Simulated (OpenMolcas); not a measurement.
# A workflow on C4H12Ge (SMILES CC(C)C[GeH3])

We compute a single-point energy (HF/ANO-RCC-MB), then the energy (CASSCF(2,2)/ANO-RCC-VDZ), then the energy along one coordinate (CASPT2(2,2)/ANO-RCC-VDZ), then the energy along one coordinate (SC-NEVPT2(2,2)/ANO-RCC-VDZ), then the energy along one coordinate (MC-PDFT[tPBE](2,2)/ANO-RCC-VDZ) of C4H12Ge. 

Program for the calculation: OpenMolcas 26.06.

## Step 1: The structure to begin with

C4H12Ge: 17 atoms, total charge 0, spin state singlet. As SMILES, `CC(C)C[GeH3]`. The shape is that of a PBE0-D4/def2-TZVP optimisation. This is one conformer, not always the lowest.

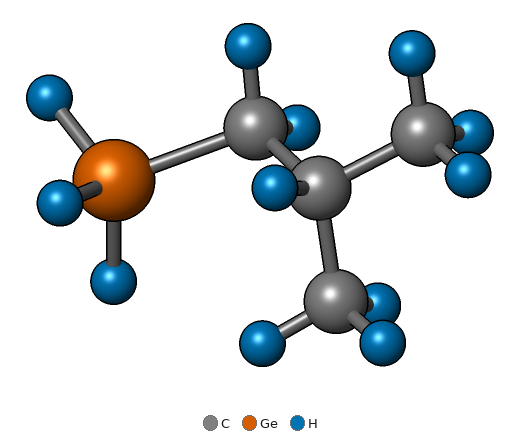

Viewed from a chosen angle; carbon grey, germanium orange, hydrogen blue.

## Step 2: A single-point energy at HF/ANO-RCC-MB (DKH2) (run 1)

Input file geom.xyz:

```xyz
17

C     -1.065300     0.017030     1.152400
C      0.340480    -0.122320     0.586260
C      1.025400    -1.359130     1.152850
C      0.339950    -0.164700    -0.940670
Ge    -0.357840     1.442150    -1.825170
H     -1.552680     0.937300     0.820530
H     -1.049160     0.026690     2.244940
H     -1.693240    -0.822160     0.835830
H      0.919680     0.755880     0.900570
H      0.479460    -2.264940     0.870230
H      2.047150    -1.455690     0.777150
H      1.069230    -1.323890     2.244770
H      1.359330    -0.310640    -1.311300
H     -0.243350    -1.023440    -1.291830
H      0.040890     1.437230    -3.312590
H     -1.892890     1.528870    -1.742710
H      0.232900     2.701760    -1.161270
```

Input file step1.inp:

```
>>> EXPORT MOLCAS_PRINT=2

&GATEWAY
 Coord = geom.xyz
 Basis = ANO-RCC-MB
 Group = NoSym

&SEWARD

&SCF
 PrOrbitals = 0

&LOCALISATION
 Occupied
 Freeze
 Pipek-Mezey

&LOCALISATION
 FileOrb = $Project.LocOrb
 Virtual
 Pipek-Mezey
```

Started as:

```console
$ export MOLCAS_MEM=1860
$ pymolcas step1.inp > step1.log
```

What it wrote, cut to the lines that bear on the results:

```text
--- Start Module: gateway ---
[...]
--- Stop Module: gateway /rc=_RC_ALL_IS_WELL_ ---
[...]
      Basis functions           50
[...]
       Convergence after  10 Iterations
[...]
::    Total SCF energy                              -2255.3111829729
[...]
      Total spin, S                                     0.0000000000
[...]
      Total electronic charge=   68.000000
      Total            charge=   -0.000000
[...]
      Dipole Moment (debye):
      Origin of the operator (angstrom)=   -0.1422    0.6510   -0.8330
                   X=  2.5927E-01               Y= -5.3490E-01               Z=  3.0376E-01           Total=  6.6753E-01
      Quadrupole Moment (debye*angstrom):
[...]
--- Start Module: localisation ---
[...]
--- Stop Module: localisation /rc=_RC_ALL_IS_WELL_ ---
--- Start Module: localisation ---
[...]
--- Stop Module: localisation /rc=_RC_ALL_IS_WELL_ ---
[...]
```

It took 13 s on 1 thread of Intel Xeon Platinum 8488C (Sapphire Rapids), shared host; peak memory 0.41 GiB.

## Step 3: The energy at CASSCF(2,2)/ANO-RCC-VDZ (DKH2, RICD fitting) (run 2)

geom.xyz is that of step 2.

Input file step2.input:

```
* C4H12Ge CASSCF

&GATEWAY
  Coord=geom.xyz
  Basis=ANO-RCC-MB
  Group=NoSym

&SEWARD

&RASSCF
  FileOrb=$CurrDir/step1.LocOrb
  Alter=2
  1 20 34
  1 35 48
  Spin=1
  Nactel=2 0 0
  Inactive=33
  Ras2=2
  OrbListing=Nothing
>>> COPY $Project.RunFile RUNFIL1
>>> COPY $Project.RasOrb INPORB

&GATEWAY
  Coord=geom.xyz
  Basis=ANO-RCC-VDZ
  Group=NoSym
  RICD

&SEWARD
>>> COPY $Project.RunFile RUNFIL2

&EXPBAS

&RASSCF
  FileOrb=$Project.ExpOrb
  Spin=1
  Nactel=2 0 0
  Inactive=33
  Ras2=2
  OrbListing=Nothing
  OrbAppear=Compact
```

Started as:

```console
$ export MOLCAS_MEM=1860
$ pymolcas step2.input > step2.log
```

What it wrote, cut to the lines that bear on the results:

```text
--- Start Module: gateway ---
[...]
      Basis functions           50
[...]
      Number of active orbitals                  2
[...]
      Spin quantum number                      0.0
[...]
      Active orbitals                            2
[...]
      Number of CSFs                             3
[...]
      Number of root(s) required                 1
[...]
      Convergence after  8 iterations
[...]
      printout of CI-coefficients larger than  0.05 for root  1
      energy=   -2255.325677
      conf/sym  11     Coeff  Weight
             1  20   0.99548 0.99097
             3  02  -0.09501 0.00903
      Natural orbitals and occupation numbers for root  1
      sym 1:   1.981945   0.018055
      ************************************************************************************************************************
      *                                                    Final results                                                     *
[...]
::    RASSCF root number  1 Total energy:  -2255.32567728
[...]
      Basis functions           82
[...]
      Convergence after 10 iterations
[...]
::    RASSCF root number  1 Total energy:  -2255.48808487
[...]
      Total electronic charge=   68.000000
      Total            charge=   -0.000000
[...]
```

Run time: 20 s. Hardware: 1 thread of Intel Xeon Platinum 8488C (Sapphire Rapids), shared host; peak memory 0.41 GiB.

(Part 1 of 4 ends here.)
